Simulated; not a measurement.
# Scatterers in a linear C chain

Wanted: T(E), conductance and thermopower of the chain with each of a few defects.

Program: an electronic-structure code. Level of theory: DFT RPBE, plane waves, PAW; relaxation of a chain's period, in the first sound run; inputs show where later runs differ. Results are calculated unless marked as measured.

## 1. Starting point

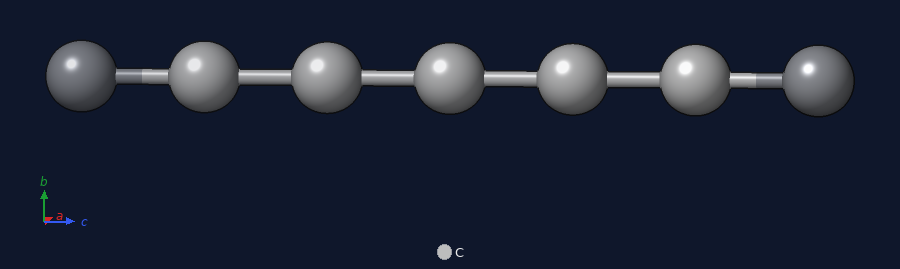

The cell as given, from the side, with the c axis across the page (carbon light grey). 1×1×4 cells are drawn. Some periodic images of atoms are drawn too.

The cell holds 1 atom: 1 C. Its edges and angles: a = 7.500 Å, b = 7.500 Å, c = 1.414 Å, α = 90.0°, β = 90.0°, γ = 90.0°. Vacuum lies along a and b. The structure's axis is c.

Structure file:

```cif
data_structure
_symmetry_space_group_name_H-M 'P 1'
_symmetry_Int_Tables_number 1
_cell_length_a 7.5000
_cell_length_b 7.5000
_cell_length_c 1.4136
_cell_angle_alpha 90.000
_cell_angle_beta 90.000
_cell_angle_gamma 90.000
_cell_volume 79.52
loop_
_atom_site_label
_atom_site_type_symbol
_atom_site_fract_x
_atom_site_fract_y
_atom_site_fract_z
_atom_site_occupancy
C1 C 0.50000 0.50000 0.00000 1
```

## 2. Relaxation of atoms and period

Band widths follow the bond lengths, so the chain is relaxed first. The atoms and the third cell vector are free; the box across stays fixed as vacuum. Moments are seeded so that a magnetic state can form if it lies lower. A Fermi-Dirac smearing is set since the result may be a metal. The pressure printed is a third of the stress's trace over the whole box, vacuum included; only the stress along the axis is relaxed.

File input.yaml:

```yaml
crystal:
  lattice:
    - [7.5, 0.0, 0.0]
    - [0.0, 7.5, 0.0]
    - [0.0, 0.0, 1.4136]
  atoms:
    - { symbol: C, position: [0.5, 0.5, 0.0], spin: 0.3 }
magnetization:
  spin_polarized: true
kpoints:
  mp_grid: { grid: [1, 1, 57] }
scf:
  occupations: { method: fermi_dirac, width: 0.05 }
hamiltonian:
  xc: rpbe
relax:
  cell: { fix: [a, b, alpha, beta, gamma] }
  max_steps: 60
```

Command:

```
$ dft run input.yaml --threads 4 --pin off --max-ram 8192MiB --backend cpu --events-out ev --progress --plain --runs-dir out
```

Numbers of over 12 decimals in the logs are rounded to 6 here.

Output:

```text
Engine: dft, x86_64-unknown-linux-gnu
Pseudopotentials: kind: paw
Pseudopotential: C, paw, valence charge 4, recommended cutoff 420 eV (normal), C.paw
Functional definition: RPBE
  parameter kappa = 0.804
  parameter beta = 0.066725
  exchange = rpbe_x(kappa = kappa, mu = beta*pi^2/3)
  correlation = pbe_c(beta = beta)
Crystal: 1 atoms, lattice volume = 79.515 Å³
Basis set: ecut = 420 eV, 1581 PW (Γ), exchange–correlation on 108×108×20 points (8 copies of the dense FFT grid, shifted against one another)
Bands: 7, of which v1, the nominal top of the filled ones, is band 2 counted from 1 (1 counted from 0)
Symmetry: 16 space group operations
Space group: P4/mmm (ITA 123), of the structure as read, at distance tolerance 4.3e-5 Å
Magnetic group: BNS 123.339 (UNI 999), of the structure as read, at distance tolerance 4.3e-5 Å
k-points: 29 of 57
Non-local potential: C, projectors of the file, l = 0: 2, l = 1: 2, l = 2: 1
PAW form: soft (Blöchl's): semilocal exchange-correlation on the pseudo side does not see the compensation charge
PAW frozen core: C, regenerated for the run's functional, and the local potential with it (the file was generated under x = pbe(κ = 0.804, μ = 0.219515), c = pbe(β = 0.066725))
PAW one-centre angular grid: C, 110 points (default); XC on 64 Gauss nodes
Initial density: superposition of atomic densities (neutral atoms: chi_scale 0, normalization atom)
Starting moments: Σ|m| = 0.3 μB on 1 of 1 site
Initial wavefunctions: pseudopotential atomic-orbital guess
Functional: x = rpbe, c = pbe(β = 0.066725)
SCF iter   1: F=—  HF=-251.133763 eV  |F-HF|=—  |Δ(HF+E_count)|=         —  Δρ=1.97e-2 (↑1.32e-2 ↓1.97e-2)  dr2=7.22e-1  dr2_m=2.93e-2  M=0.042 μB ∫|m|=0.044 μB  β_m=0.30  ethr=3.10e-3  ⟨swp⟩=6.3  Hψ=3240  notcnv=0
preconditioner: auto → none  [insulator: Δε(μ)=0.443 eV  Ē_g=16.022 eV  σ=0.050 eV  W_gap=0.55  n_scr=8 (ndim 8)  ℏωp=7.2 eV  f_vac=0.680  D(μ)=0.42/eV (n_scr^D=4)  ε∞_Penn≈1.2]
SCF iter   2: F=—  HF=-250.938521 eV  |F-HF|=—  |Δ(HF+E_count)|=   1.95e-1  Δρ=1.21e-2 (↑8.27e-3 ↓1.21e-2)  dr2=2.14e-1  dr2_m=1.57e-2  M=0.036 μB ∫|m|=0.037 μB  β_m=0.30  ethr=3.10e-3  ⟨swp⟩=3.0  Hψ=1234  notcnv=0  defer=31
SCF iter   3: F=—  HF=-250.872815 eV  |F-HF|=—  |Δ(HF+E_count)|=   6.57e-2  Δρ=4.55e-3 (↑4.55e-3 ↓3.73e-3)  dr2=8.24e-3  dr2_m=7.97e-3  M=0.034 μB ∫|m|=0.035 μB  β_m=0.30  ethr=3.10e-3  ⟨swp⟩=2.2  Hψ=727  notcnv=0  defer=31
SCF iter   4: F=—  HF=-250.876188 eV  |F-HF|=—  |Δ(HF+E_count)|=   3.37e-3  Δρ=2.62e-3 (↑2.14e-3 ↓2.62e-3)  dr2=5.49e-4  dr2_m=4.04e-3  M=0.033 μB ∫|m|=0.033 μB  β_m=0.30  ethr=2.06e-4  ⟨swp⟩=2.8  Hψ=714  notcnv=0  defer=43
SCF iter   5: F=—  HF=-250.877745 eV  |F-HF|=—  |Δ(HF+E_count)|=   1.56e-3  Δρ=1.74e-3 (↑1.74e-3 ↓1.72e-3)  dr2=5.71e-6  dr2_m=2.18e-3  M=0.030 μB ∫|m|=0.030 μB  β_m=0.30  ethr=1.37e-5  ⟨swp⟩=2.7  Hψ=577  notcnv=0  defer=43
SCF iter   6: F=—  HF=-250.878695 eV  |F-HF|=—  |Δ(HF+E_count)|=   9.50e-4  Δρ=1.30e-3 (↑1.29e-3 ↓1.30e-3)  dr2=7.72e-7  dr2_m=1.22e-3  M=0.027 μB ∫|m|=0.027 μB  β_m=0.30  ethr=1.43e-7  ⟨swp⟩=2.1  Hψ=751  notcnv=0  defer=43
SCF iter   7: F=—  HF=-250.879226 eV  |F-HF|=—  |Δ(HF+E_count)|=   5.31e-4  Δρ=9.94e-4 (↑9.94e-4 ↓9.94e-4)  dr2=3.81e-9  dr2_m=7.20e-4  M=0.024 μB ∫|m|=0.024 μB  β_m=0.30  ethr=1.93e-8  ⟨swp⟩=2.2  Hψ=507  notcnv=0  defer=43
Mixer restart at iter 7: flushing history
spin-set hold released at iteration 7 (site moments contracting): the magnetisation degrees of freedom join the quasi-Newton model from the next iteration; the mixer history was flushed
SCF iter   8: F=—  HF=-250.879542 eV  |F-HF|=—  |Δ(HF+E_count)|=   3.16e-4  Δρ=7.77e-4 (↑7.77e-4 ↓7.77e-4)  dr2=1.84e-9  dr2_m=4.40e-4  M=0.021 μB ∫|m|=0.021 μB  β_m=0.60  ethr=9.53e-11  ⟨swp⟩=3.3  Hψ=632  notcnv=0  defer=43
SCF iter   9: F=—  HF=-250.880099 eV  |F-HF|=—  |Δ(HF+E_count)|=   5.56e-4  Δρ=1.77e-4 (↑1.77e-4 ↓1.77e-4)  dr2=6.32e-11  dr2_m=2.28e-5  M=0.007 μB ∫|m|=0.007 μB  β_m=0.82  ethr=4.59e-11  ⟨swp⟩=4.1  Hψ=835  notcnv=0  defer=43
SCF iter  10: F=—  HF=-250.880134 eV  |F-HF|=—  |Δ(HF+E_count)|=   3.56e-5  Δρ=3.86e-5 (↑3.86e-5 ↓3.86e-5)  dr2=5.25e-11  dr2_m=1.09e-6  M=0.001 μB ∫|m|=0.001 μB  β_m=0.91  ethr=1.58e-12  ⟨swp⟩=4.8  Hψ=801  notcnv=0  defer=43
SCF iter  11: F=—  HF=-250.880136 eV  |F-HF|=—  |Δ(HF+E_count)|=   2.10e-6  Δρ=3.50e-6 (↑3.50e-6 ↓3.33e-6)  dr2=5.61e-11  dr2_m=8.48e-9  M=-0.000 μB ∫|m|=0.000 μB  β_m=0.96  ethr=1.31e-12  ⟨swp⟩=4.6  Hψ=979  notcnv=0
SCF iter  12: F=—  HF=-250.880136 eV  |F-HF|=—  |Δ(HF+E_count)|=   1.20e-8  Δρ=4.56e-7 (↑4.56e-7 ↓3.50e-7)  dr2=4.67e-11  dr2_m=1.13e-10  M=0.000 μB ∫|m|=0.000 μB  β_m=0.83  ethr=1.31e-12  ⟨swp⟩=3.1  Hψ=799  notcnv=0
SCF iter  13: F=—  HF=-250.880136 eV  |F-HF|=—  |Δ(HF+E_count)|=  2.24e-10  Δρ=1.20e-7 (↑8.98e-8 ↓1.20e-7)  dr2=3.36e-12  dr2_m=7.62e-12  M=0.000 μB ∫|m|=0.000 μB  β_m=0.74  ethr=1.17e-12  ⟨swp⟩=2.0  Hψ=679  notcnv=0
SCF iter  14: F=-250.880136 eV  HF=-250.880136 eV  |F-HF|=3.13e-13  |Δ(HF+E_count)|=  1.66e-11  Δρ=1.89e-8 (↑1.71e-8 ↓1.89e-8)  dr2=1.40e-14  dr2_m=2.32e-13  M=0.000 μB ∫|m|=0.000 μB  ethr=1.00e-12  ⟨swp⟩=2.0  Hψ=641  notcnv=0
WARN: the starting moments were not kept: the SCF closed with an absolute magnetisation of 8.8e-7 μB, where they sum to 0.3 μB in size (1 site). That is at most 0.1 of that sum. Measured as dr2_m measures the in/out step, that magnetisation stands 4.0e-13 eV from none, at or under the dr2_threshold of 1.0e-7 eV: it is no larger than a step whose dr2_m would equal this threshold. The system may hold no moment; this SC [...]
SCF 1 converged in 14 iterations: F = -250.880136 eV  dr2 = 1.40e-14
  greatest PAW one-centre occupation: 0.631 electrons in one spin orbital (limit 2), on the C atom at site 0 (counted from 0), in its partial waves of l = 0
relax step   1: F+E_penalty+E_count = -250.88013638 eV  Δ(F+E_penalty+E_count) = +0.000e0 eV  max|allowed force component| = 0.000e0 eV/Å  Δτ_max = 0.0000 Å  P = -6.378 GPa  Ω = 79.515 Å³  fix = [a, b, alpha, beta, gamma]  reactions: a +0.021, b +0.021 GPa  (14 SCF iters, dr2 threshold 1.00e-7 eV, accepted)
Crystal: 1 atoms, lattice volume = 75.639 Å³
Basis set: ecut = 420 eV, 1501 PW (Γ), exchange–correlation on 108×108×20 points (8 copies of the dense FFT grid, shifted against one another)
Initial density: handed on by an earlier stage of this run
Starting moments: Σ|m| = 0.3 μB on 1 of 1 site; this step starts from the density that it was given
Initial wavefunctions: those handed on with the density
iter 1 solved again at ethr=1.70e-3 eV; its pass at ethr=3.10e-3 eV (dr2=6.80e-2 eV) is discarded
[...]
iter 6 did not close the SCF: its close was put off for a magnetic moment that had not settled (scf_convergence_deferred on its scf_iter line)
SCF iter   6: F=-251.357437 eV  HF=-251.357437 eV  |F-HF|=1.62e-8  |Δ(HF+E_count)|=   4.91e-7  Δρ=6.39e-6 (↑4.36e-6 ↓6.39e-6)  dr2=4.71e-9  dr2_m=1.65e-8  M=0.000 μB ∫|m|=0.000 μB  β_m=0.96  ethr=3.22e-10  ⟨swp⟩=4.2  Hψ=950  notcnv=0
iter 7 did not close the SCF: its close was put off for a magnetic moment that had not settled (scf_convergence_deferred on its scf_iter line)
SCF iter   7: F=-251.357437 eV  HF=-251.357437 eV  |F-HF|=7.81e-11  |Δ(HF+E_count)|=   3.50e-8  Δρ=7.08e-7 (↑7.08e-7 ↓4.10e-7)  dr2=1.47e-10  dr2_m=1.43e-10  M=0.000 μB ∫|m|=0.000 μB  β_m=0.94  ethr=1.18e-10  ⟨swp⟩=1.6  Hψ=1174  notcnv=0
SCF iter   8: F=-251.357437 eV  HF=-251.357437 eV  |F-HF|=3.13e-13  |Δ(HF+E_count)|=  2.59e-10  Δρ=7.70e-8 (↑7.70e-8 ↓2.97e-8)  dr2=2.24e-12  dr2_m=8.85e-13  M=0.000 μB ∫|m|=0.000 μB  ethr=3.68e-12  ⟨swp⟩=1.0  Hψ=1100  notcnv=0
the starting moments were not kept: the SCF closed with an absolute magnetisation of 1.1e-6 μB, where they sum to 0.3 μB in size (1 site). That is at most 0.1 of that sum. Measured as dr2_m measures the in/out step, that magnetisation stands 7.7e-13 eV from none, at or under the dr2_threshold of 1.0e-7 eV: it is no larger than a step whose dr2_m would equal this threshold.
SCF 3 converged in 8 iterations: F = -251.357437 eV  dr2 = 2.24e-12
  greatest PAW one-centre occupation: 0.701 electrons in one spin orbital (limit 2), on the C atom at site 0 (counted from 0), in its partial waves of l = 0
relax step   3: F+E_penalty+E_count = -251.35743667 eV  Δ(F+E_penalty+E_count) = -1.093e-1 eV  max|allowed force component| = 0.000e0 eV/Å  Δτ_max = 0.0000 Å  P = +0.835 GPa  Ω = 71.762 Å³  energy of the carried Pulay correction = +1.973e-3 eV  fix = [a, b, alpha, beta, gamma]  reactions: a +0.033, b +0.033 GPa  (8 SCF iters, dr2 threshold 1.00e-7 eV, accepted)
[...]
relax step   4: F+E_penalty+E_count = -251.36195796 eV  Δ(F+E_penalty+E_count) = -4.521e-3 eV  max|allowed force component| = 0.000e0 eV/Å  Δτ_max = 0.0000 Å  P = +0.010 GPa  Ω = 72.394 Å³  energy of the carried Pulay correction = +1.801e-3 eV  fix = [a, b, alpha, beta, gamma]  reactions: a +0.033, b +0.033 GPa  (7 SCF iters, dr2 threshold 1.00e-7 eV, accepted)
[...]
relax step   5: F+E_penalty+E_count = -251.36087092 eV  Δ(F+E_penalty+E_count) = +1.087e-3 eV  max|allowed force component| = 0.000e0 eV/Å  Δτ_max = 0.0000 Å  P = -0.010 GPa  Ω = 72.394 Å³  fix = [a, b, alpha, beta, gamma]  reactions: a +0.016, b +0.016 GPa  stress off target by 6.12e-2 GPa on what of the cell is left free  SCF on the basis re-selected at this cell (its energy is not comparable with the rows above)  (5 SCF iters)
[...]
relax step   6: F+E_penalty+E_count = -251.36087879 eV  Δ(F+E_penalty+E_count) = -7.872e-6 eV  max|allowed force component| = 0.000e0 eV/Å  Δτ_max = 0.0000 Å  P = +0.010 GPa  Ω = 72.378 Å³  energy of the carried Pulay correction = +4.798e-6 eV  fix = [a, b, alpha, beta, gamma]  reactions: a +0.016, b +0.016 GPa  (6 SCF iters, dr2 threshold 9.37e-9 eV, accepted)
iter 1 solved again at ethr=7.30e-8 eV; its pass at ethr=3.10e-3 eV (dr2=2.92e-6 eV) is discarded
SCF iter   1: F=—  HF=-251.360877 eV  |F-HF|=—  |Δ(HF+E_count)|=         —  Δρ=2.41e-7 (↑2.41e-7 ↓2.37e-7)  dr2=2.74e-11  dr2_m=1.30e-13  M=0.000 μB ∫|m|=0.000 μB  β_m=0.30  ethr=7.30e-8  ⟨swp⟩=3.3  Hψ=4390  notcnv=0
eigensolver tolerance schedule: the retry pair's looser diagonalisation over-reported the residual by 106711.51 of it (diagonalisation noise at an unbounded share of the residual, at the tolerance the schedule requests for it); recorded, not acted on — ethr = c·dr2/N_el stays at c = 1.0e-1
preconditioner: auto → none  [insulator: Δε(μ)=0.738 eV  Ē_g=19.003 eV  σ=0.050 eV  W_gap=0.75  n_scr=12 (ndim 8)  ℏωp=8.7 eV  f_vac=0.732  D(μ)=0.53/eV (n_scr^D=4)  ε∞_Penn≈1.2]
SCF iter   2: F=—  HF=-251.360878 eV  |F-HF|=—  |Δ(HF+E_count)|=   3.06e-7  Δρ=1.74e-7 (↑1.71e-7 ↓1.74e-7)  dr2=1.12e-11  dr2_m=1.33e-13  M=0.000 μB ∫|m|=0.000 μB  β_m=0.31  ethr=1.00e-12  ⟨swp⟩=3.3  Hψ=654  notcnv=0
SCF iter   3: F=-251.360878 eV  HF=-251.360878 eV  |F-HF|=3.84e-11  |Δ(HF+E_count)|=  3.81e-11  Δρ=1.25e-7 (↑1.22e-7 ↓1.25e-7)  dr2=4.88e-12  dr2_m=9.82e-14  M=0.000 μB ∫|m|=0.000 μB  ethr=1.00e-12  ⟨swp⟩=4.4  Hψ=977  notcnv=0
the starting moments were not kept: the SCF closed with an absolute magnetisation of 4.5e-7 μB, where they sum to 0.3 μB in size (1 site). That is at most 0.1 of that sum. Measured as dr2_m measures the in/out step, that magnetisation stands 1.2e-13 eV from none, at or under the dr2_threshold of 1.0e-11 eV: it is no larger than a step whose dr2_m would equal this threshold.
SCF 7 converged in 3 iterations: F = -251.360878 eV  dr2 = 4.88e-12
relax step   7: F+E_penalty+E_count = -251.36087757 eV  Δ(F+E_penalty+E_count) = +1.227e-6 eV  max|allowed force component| = 0.000e0 eV/Å  Δτ_max = 0.0000 Å  P = +0.010 GPa  Ω = 72.378 Å³  fix = [a, b, alpha, beta, gamma]  reactions: a +0.016, b +0.016 GPa  stress off target by 1.59e-3 GPa on what of the cell is left free  SCF on the basis re-selected at this cell (its energy is not comparable with the rows above)  (3 SCF iters)
basis re-selected at this cell: Δ(F+E_penalty+E_count) = +1.227e-6 eV, ΔP = +0.000 GPa vs the last step (what re-selecting the basis moved, of the pressure what is left beyond the Pulay correction that the steps carried, after the strain that the cell walked since its last selection, with what the two solves' SCF thresholds leave and, on support functions, any second-order correction that the steps lacked; it is no measure of the basis error at this ecutwfc). This SCF's stress stands 1.59e-3 GPa from its target on what of the cell is left free (relax.cell.stress_tol is 5.00e-2 GPa) and its largest allowed force component is 0.00e0 eV/Å (relax.f_tol is 1.00e-2 eV/Å): [rest of the remark cut]
SCF converged after 3 iterations
Magnetization: 0.0000 μB (2.0000 up, 2.0000 down)
Absolute magnetization: 0.0000 μB (∫|ρ↑−ρ↓|, with the PAW one-centre terms)
Spin contamination: 0.0000 ħ² per cell (⟨S²⟩ above its minimum at these occupations)
Per-site moments (μB) at R_I (Å): [(1.4107673145625455e-7, 0.530775)]
Free energy (F): -251.360878 eV
Harris-Foulkes:  -251.360878 eV  (|F-HF|=3.84e-11)
Internal energy: -251.356931 eV  (E = F + TS)
E sigma→0 (E₀):  -251.358904 eV
Entropy (-TS):   -0.003946 eV (-3.946 meV/atom)
Fermi energy:    -3.858382 eV
--- Per-component energies (eV) ---
  E_band       = -47.991395
  E_kinetic    = 88.162844
  E_local      = -459.813231  (includes V_loc(G=0)·N_el)
  E_nonlocal   = 27.198636
  E_hartree    = 180.253737
  E_xc         = -46.862544
  E_vxc        = -57.633364  (∫ρ·V_xc dr)
  E_paw        = -100.504069  (= ΣΔE_a)
  E_vpaw       = -6.413779  (= ΣTr[D̂ρ^β])
  E_aug_tail   = 0.000008  (compensation charges beyond the density's cutoff)
  E_ewald      = 60.222502
  E_core_change = -0.014814  (= ΣΔE_core)
  E_smearing   = -0.003946  (= −TS)
  E_closure    = -0.000000  (closes the sum)
  Σ components = -251.360878   (vs F -251.360878, Δ=0.00e0)
--- Forces (eV/Å), atoms counted from 1 ---
  atom   1  C      0.00000000    -0.00000000    -0.00000000
  max |Σ_I F_I| component: 6.31e-30 eV/Å
--- Stress (GPa, compression-positive) ---
        0.015568      -0.000000      -0.000000
       -0.000000       0.015568       0.000000
       -0.000000       0.000000      -0.001593
  P = ⅓ Tr σ = 0.0098 GPa (0.098 kbar)
--- Relaxed structure (5 steps of the walk, 5 accepted, 2 SCFs on fresh bases) ---
  F+E_penalty+E_count = -251.36087757 eV   max|allowed force component| = 0.000e0 eV/Å   (the final SCF, on the basis selected at the relaxed cell)
  cell:  # Å, volume = 72.3784 Å³
    - [7.5, 0.0, 0.0]
    - [0.0, 7.5, 0.0]
    - [0.0, 0.0, 1.286728]
  atoms:
    - { symbol: C, position: [0.5, 0.5, 0.0] }
```

Elapsed: 5.3 s, on 4 threads of AMD EPYC 7B13 (Zen 3), shared host; peak memory 0.35 GiB; 15 s of CPU time.

Step by step:

| step | energy less that of the first step (eV) | largest force component (eV/Å) | pressure (GPa) | volume (Å³) |
| --- | --- | --- | --- | --- |
| 1 | 0.0000 | 0.0000 | -6.38 | 79.52 |
| 2 | -0.3680 | 0.0000 | -3.50 | 75.64 |
| 3 | -0.4773 | 0.0000 | 0.84 | 71.76 |
| 4 | -0.4818 | 0.0000 | 0.01 | 72.39 |
| 5* | -0.4807 | 0.0000 | -0.01 | 72.39 |
| 6 | -0.4807 | 0.0000 | 0.01 | 72.38 |
| 7* | -0.4807 | 0.0000 | 0.01 | 72.38 |

Relaxation steps marked * repeat the geometry before them on a plane-wave basis chosen anew for their cell, so energy and pressure can jump there.

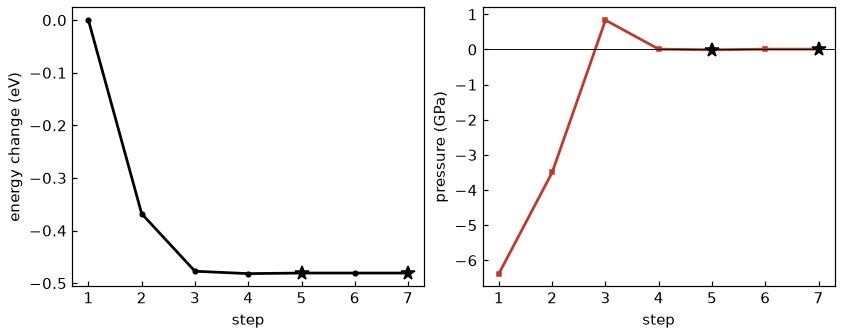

Energy and pressure along the relaxation. Stars mark steps on a basis chosen anew.

| cell as run | before | after | change |
| --- | --- | --- | --- |
| c (Å) | 1.414 | 1.287 | -9.0 % |

Final coordinates:

```cif
data_structure
_symmetry_space_group_name_H-M 'P 1'
_symmetry_Int_Tables_number 1
_cell_length_a 7.5000
_cell_length_b 7.5000
_cell_length_c 1.2867
_cell_angle_alpha 90.000
_cell_angle_beta 90.000
_cell_angle_gamma 90.000
_cell_volume 72.38
loop_
_atom_site_label
_atom_site_type_symbol
_atom_site_fract_x
_atom_site_fract_y
_atom_site_fract_z
_atom_site_occupancy
C1 C 0.50000 0.50000 0.00000 1
```

This step gave:

| Property | Result |
| --- | --- |
| energy at zero smearing | -251.3589 eV |
| cell length along the wire | 1.287 Å |

The cell's length comes to 1.287 Å with no moment.

(Part 1 of 4 ends here.)

[Logs are printed without paths, hosts, clocks, repeated set-up lines and the standing remarks that a program may print on its own settings, such as how far it seeks lower states.]

[Hosts, paths, dates, database ids (printed as entryN), source tags and the programs' standing remarks are cut or masked in the printed files.]
